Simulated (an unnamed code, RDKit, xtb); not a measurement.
# C5H13P: ranking a sample of isomers, part 2 of 2

Which of a sample of isomers of C5H13P is the most stable in the gas at 298.15 K, and what are its properties? The sample is small against all isomers, and the most stable one of this formula need not be in it.

xtb, the unnamed code and PySCF; isolated molecules.

### Step 9. Energies at the top level

Each finalist gets a single point at CCSD(T)/def2-SVP + MP2/def2-TZVPP - MP2/def2-SVP.

c710a, CCSD(T)/def2-SVP:

File input.yaml:

```yaml
crystal:
  periodic: [false, false, false]
  atoms:
    - symbol: C
      position_ang: [1.969977, 2.323801, 0.037206]
    - symbol: C
      position_ang: [1.079661, 1.098669, 0.227816]
    - symbol: C
      position_ang: [0.850305, 0.797382, 1.702289]
    - symbol: C
      position_ang: [-1.336841, -0.302236, -0.480299]
    - symbol: C
      position_ang: [-1.483707, 2.444808, 0.158529]
    - symbol: P
      position_ang: [-0.451353, 1.280299, -0.843504]
    - symbol: H
      position_ang: [2.938038, 2.189894, 0.546634]
    - symbol: H
      position_ang: [2.167285, 2.519214, -1.027741]
    - symbol: H
      position_ang: [1.502565, 3.227642, 0.462108]
    - symbol: H
      position_ang: [1.593228, 0.233105, -0.231178]
    - symbol: H
      position_ang: [0.362383, 1.641929, 2.214511]
    - symbol: H
      position_ang: [1.810744, 0.621021, 2.214472]
    - symbol: H
      position_ang: [0.228324, -0.096745, 1.858201]
    - symbol: H
      position_ang: [-1.541072, -0.461084, 0.590632]
    - symbol: H
      position_ang: [-0.744346, -1.148836, -0.860067]
    - symbol: H
      position_ang: [-2.295833, -0.302063, -1.020604]
    - symbol: H
      position_ang: [-0.999637, 3.432352, 0.199535]
    - symbol: H
      position_ang: [-1.671624, 2.095236, 1.186143]
    - symbol: H
      position_ang: [-2.452290, 2.576709, -0.347457]
basis:
  gaussian:
    orbitals: def2-SVP
magnetization:
  spin_polarized: false
correlation:
  method: ccsd_t
  frozen_orbitals: {H: 0, P: 5, C: 1}
```

Started as:

```console
dft run input.yaml --threads 4 --pin off --max-ram 7830MiB --events-out events.jsonl --progress --plain --runs-dir runs
```

Log (excerpt; [...] marks lines left out):

```text
Warning: RAYON_NUM_THREADS=4 ignored (pool sized by the plan → 4); use --threads N
Functional definition: HF
  name "HF"
[...]
1570 factors; integrals over basis functions are off by at most 1.4e-3 eV
[...]
mean field -14623.39123398 eV, -537.3997157581 hartree, gradient 2.1e-6 eV, S^2 0.000000; 0 other end points of the search recorded, 0 dependent functions left out
10 core orbitals not correlated: weight in the atoms' cores, before any rotation towards them, 1.000 or more for the frozen orbitals, at most 0.000 for the correlated occupied ones
reference -14623.39123398 eV, -537.3997157581 hartree; 19, 19 occupied and 124, 124 virtual orbitals, 1570 factors
second order -23.26478890 eV of doubles, -0.00000000 eV of singles
cycle   1  -24.83971677 eV  change    -1.6e0 eV  update   1.0e-1
[...]
cycle   8  -25.61428260 eV  change    1.3e-5 eV  update   2.9e-5
perturbative correction -0.79976035 eV, -0.0293906507 hartree
Total energy: -14649.80527693 eV, -538.3704139323 hartree
```

It took 25 s on 4 threads of Arm Neoverse V2, shared host; peak memory 1.5 GiB.

### Step 10. c710a at MP2/def2-TZVPP

File input.yaml:

```yaml
crystal:
  periodic: [false, false, false]
  atoms:
    - {symbol: C, position_ang: [1.969977, 2.323801, 0.037206]}
    - {symbol: C, position_ang: [1.079661, 1.098669, 0.227816]}
    - {symbol: C, position_ang: [0.850305, 0.797382, 1.702289]}
    - {symbol: C, position_ang: [-1.336841, -0.302236, -0.480299]}
    - {symbol: C, position_ang: [-1.483707, 2.444808, 0.158529]}
    - {symbol: P, position_ang: [-0.451353, 1.280299, -0.843504]}
    - {symbol: H, position_ang: [2.938038, 2.189894, 0.546634]}
    - {symbol: H, position_ang: [2.167285, 2.519214, -1.027741]}
    - {symbol: H, position_ang: [1.502565, 3.227642, 0.462108]}
    - {symbol: H, position_ang: [1.593228, 0.233105, -0.231178]}
    - {symbol: H, position_ang: [0.362383, 1.641929, 2.214511]}
    - {symbol: H, position_ang: [1.810744, 0.621021, 2.214472]}
    - {symbol: H, position_ang: [0.228324, -0.096745, 1.858201]}
    - {symbol: H, position_ang: [-1.541072, -0.461084, 0.590632]}
    - {symbol: H, position_ang: [-0.744346, -1.148836, -0.860067]}
    - {symbol: H, position_ang: [-2.295833, -0.302063, -1.020604]}
    - {symbol: H, position_ang: [-0.999637, 3.432352, 0.199535]}
    - {symbol: H, position_ang: [-1.671624, 2.095236, 1.186143]}
    - {symbol: H, position_ang: [-2.452290, 2.576709, -0.347457]}
basis:
  gaussian:
    orbitals: def2-TZVPP
correlation:
  method: mp2
  frozen_orbitals: {H: 0, P: 5, C: 1}
```

Started as:

```console
dft run input.yaml --threads 4 --pin off --max-ram 7830MiB --events-out events.jsonl --progress --plain --runs-dir runs
```

Log:

```text
Warning: RAYON_NUM_THREADS=4 ignored (pool sized by the plan → 4); use --threads N
Functional definition: HF
  name "HF"
  exchange = exact_x
  correlation = 0
2173 factors; integrals over basis functions are off by at most 1.1e-3 eV
mean field evaluation 1: about -14626.8191 eV, gradient 4.3e1 eV
mean field evaluation 2: about -14627.1721 eV, gradient 4.3e1 eV
mean field evaluation 4: about -14632.3986 eV, gradient 4.9e0 eV
mean field evaluation 8: about -14632.4936 eV, gradient 3.0e-1 eV
mean field -14632.49405438 eV, -537.7342382378 hartree, gradient 3.4e-6 eV, S^2 0.000000; 0 other end points of the search recorded, 0 dependent functions left out
10 core orbitals not correlated: weight in the atoms' cores, before any rotation towards them, 1.000 or more for the frozen orbitals, at most 0.000 for the correlated occupied ones
reference -14632.49405438 eV, -537.7342382378 hartree; 19, 19 occupied and 350, 350 virtual orbitals, 2173 factors
second order -28.61082670 eV of doubles, -0.00000000 eV of singles
Total energy: -14661.10488108 eV, -538.7856667261 hartree
```

Wall time 8.4 s (4 threads of Arm Neoverse V2, shared host); peak memory 1.5 GiB.

### Step 11. c329a at CCSD(T)/def2-SVP

File input.yaml:

```yaml
crystal:
  periodic: [false, false, false]
  atoms:
    - {symbol: C, position_ang: [2.116527, 0.105323, 2.301073]}
    - {symbol: C, position_ang: [0.837248, -0.280612, 1.572450]}
    - {symbol: C, position_ang: [0.328988, 2.198545, 0.290154]}
    - {symbol: C, position_ang: [-0.987591, -0.126531, -0.600373]}
    - {symbol: C, position_ang: [-1.053450, -1.599423, -0.977597]}
    - {symbol: P, position_ang: [0.722281, 0.441969, -0.138535]}
    - {symbol: H, position_ang: [2.174132, 1.190992, 2.477101]}
    - {symbol: H, position_ang: [3.007475, -0.182299, 1.721251]}
    - {symbol: H, position_ang: [2.181279, -0.387335, 3.283702]}
    - {symbol: H, position_ang: [0.792618, -1.376288, 1.453413]}
    - {symbol: H, position_ang: [-0.054049, 0.010733, 2.157391]}
    - {symbol: H, position_ang: [-0.508054, 2.281839, 1.003450]}
    - {symbol: H, position_ang: [0.068760, 2.747707, -0.627554]}
    - {symbol: H, position_ang: [1.214912, 2.685955, 0.723653]}
    - {symbol: H, position_ang: [-1.294286, 0.495850, -1.458418]}
    - {symbol: H, position_ang: [-1.690527, 0.102956, 0.220868]}
    - {symbol: H, position_ang: [-0.792809, -2.250969, -0.128790]}
    - {symbol: H, position_ang: [-2.065627, -1.882927, -1.305506]}
    - {symbol: H, position_ang: [-0.356226, -1.832065, -1.797514]}
basis:
  gaussian:
    orbitals: def2-SVP
correlation:
  method: ccsd_t
  frozen_orbitals: {H: 0, P: 5, C: 1}
```

Started as:

```console
dft run input.yaml --threads 4 --pin off --max-ram 7830MiB --events-out events.jsonl --progress --plain --runs-dir runs
```

Log (excerpt; [...] marks lines left out):

```text
Warning: RAYON_NUM_THREADS=4 ignored (pool sized by the plan → 4); use --threads N
Functional definition: HF
  name "HF"
[...]
1571 factors; integrals over basis functions are off by at most 1.2e-3 eV
[...]
mean field -14623.43332291 eV, -537.4012624977 hartree, gradient 1.3e-6 eV, S^2 0.000000; 0 other end points of the search recorded, 0 dependent functions left out
10 core orbitals not correlated: weight in the atoms' cores, before any rotation towards them, 1.000 or more for the frozen orbitals, at most 0.000 for the correlated occupied ones
reference -14623.43332291 eV, -537.4012624977 hartree; 19, 19 occupied and 124, 124 virtual orbitals, 1571 factors
second order -23.18377696 eV of doubles, -0.00000000 eV of singles
cycle   1  -24.78599317 eV  change    -1.6e0 eV  update   9.9e-2
[...]
cycle   8  -25.55800604 eV  change    1.4e-5 eV  update   2.8e-5
perturbative correction -0.78859620 eV, -0.0289803758 hartree
Total energy: -14649.77992515 eV, -538.3694822717 hartree
```

Wall time 29 s (4 threads of Arm Neoverse V2, shared host); peak memory 1.5 GiB.

### Step 12. Putting it together

Energies in kcal/mol from c710a; G adds the thermal terms to the CCSD(T)/def2-SVP + MP2/def2-TZVPP - MP2/def2-SVP energy. The columns left of the relaxed level are at the tight-binding geometries.

| label | SMILES | spin | GFN2-xTB | HF/STO-3G | r2SCAN-D4/def2-SVP | PBE0-D3(BJ)/def2-SVP | HF/def2-SVP | MP2/def2-SVP | CCSD(T)/def2-SVP + MP2/def2-TZVPP - MP2/def2-SVP | G | share at equilibrium | T1 |
| --- | --- | --- | --- | --- | --- | --- | --- | --- | --- | --- | --- | --- |
| c710a | CC(C)P(C)C | singlet | 0.0 | 0.0 | 0.0 | 0.0 | 0.0 | 0.0 | 0.0 | 0.0 | 71.7 % | 0.008 |
| c329a | CCP(C)CC | singlet | 0.5 | -1.5 | 0.7 | 0.5 | -1.0 | 0.9 | 0.8 | 0.6 | 26.8 % | 0.008 |
| c727a | C[P@H]C(C)(C)C | singlet | -1.6 | 6.9 | 2.7 | 2.6 | 2.5 | 0.3 | 2.7 | 2.4 | 1.3 % | 0.008 |
| c499a | C[P@H]CC(C)C | singlet | -2.4 | 3.7 | 3.3 | 2.9 | 0.6 | 1.8 | 3.9 | 3.7 | 0.1 % | 0.008 |
| c255a | CC[C@@H](C)[P@@H]C | singlet | -0.1 | 5.4 | 4.3 | 3.9 | 1.9 | 2.8 | 4.8 | 4.4 | < 0.1 % | 0.008 |

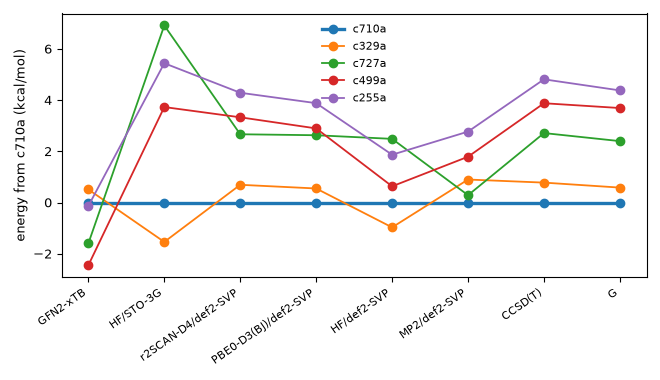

The finalists at each level, measured from c710a.

Lowest found: c710a, `CC(C)P(C)C`, a singlet. Some bond lengths: C1–C2 1.526 Å, C2–C3 1.522 Å, C2–P6 1.877 Å, C4–P6 1.849 Å, C5–P6 1.851 Å, C1–H7 1.102 Å, C1–H8 1.101 Å, C1–H9 1.103 Å, C2–H10 1.106 Å, C3–H11 1.102 Å, C3–H12 1.103 Å, C3–H13 1.100 Å, C4–H14 1.102 Å, C4–H15 1.101 Å, C4–H16 1.101 Å, C5–H17 1.101 Å. Some angles: C1–C2–C3 111.6°, C1–C2–P6 109.1°, C3–C2–P6 116.7°, C2–P6–C4 101.3°, C2–P6–C5 101.9°, C4–P6–C5 99.5°, C1–C2–H10 107.8°, C3–C2–H10 108.5°, P6–C2–H10 102.6°, C2–C1–H7 110.9°.

```xyz
19

C     1.9700    2.3238    0.0372
C     1.0797    1.0987    0.2278
C     0.8503    0.7974    1.7023
C    -1.3368   -0.3022   -0.4803
C    -1.4837    2.4448    0.1585
P    -0.4514    1.2803   -0.8435
H     2.9380    2.1899    0.5466
H     2.1673    2.5192   -1.0277
H     1.5026    3.2276    0.4621
H     1.5932    0.2331   -0.2312
H     0.3624    1.6419    2.2145
H     1.8107    0.6210    2.2145
H     0.2283   -0.0967    1.8582
H    -1.5411   -0.4611    0.5906
H    -0.7443   -1.1488   -0.8601
H    -2.2958   -0.3021   -1.0206
H    -0.9996    3.4324    0.1995
H    -1.6716    2.0952    1.1861
H    -2.4523    2.5767   -0.3475
```

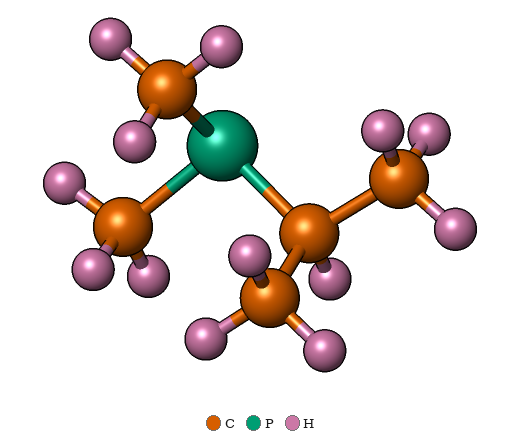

The lowest structure found, seen from a chosen angle (carbon orange, phosphorus teal, hydrogen pink).

### Step 13. Outcome

This closing draws on all 2 parts.

| quantity | value |
| --- | --- |
| lowest structure found | CC(C)P(C)C, singlet |
| next finalist | CCP(C)CC, singlet, 0.6 kcal/mol higher in G |
| share at equilibrium, among the finalists | 71.7 % |
| funnel | 29 starts, 27 minima at GFN2-xTB, 16 screening runs, 6 relaxed, 5 ranked |

The search ends on `CC(C)P(C)C`. Its margin of 0.6 kcal/mol is inside the likely error of CCSD(T)/def2-SVP + MP2/def2-TZVPP - MP2/def2-SVP with harmonic terms (about 1.5 kcal/mol), so the order of the first two is not settled. r2SCAN-D4/def2-SVP, PBE0-D3(BJ)/def2-SVP and MP2/def2-SVP already put its bonding pattern lowest among the structures in one piece; GFN2-xTB favours the singlet C[P@H]CC(C)C (c499b, not a finalist); HF/STO-3G and HF/def2-SVP favour the singlet CCP(C)CC. 12 minima inside the window were never screened. The search is not exhaustive (a finite list of starts, one conformer a finalist), so a lower isomer can't be ruled out. Only 9 drawn patterns were tried, so whole families of isomers are missing, and the result ranks this sample alone. The lowest isomer need not be the one that is made and kept in a bottle, which depends on barriers.
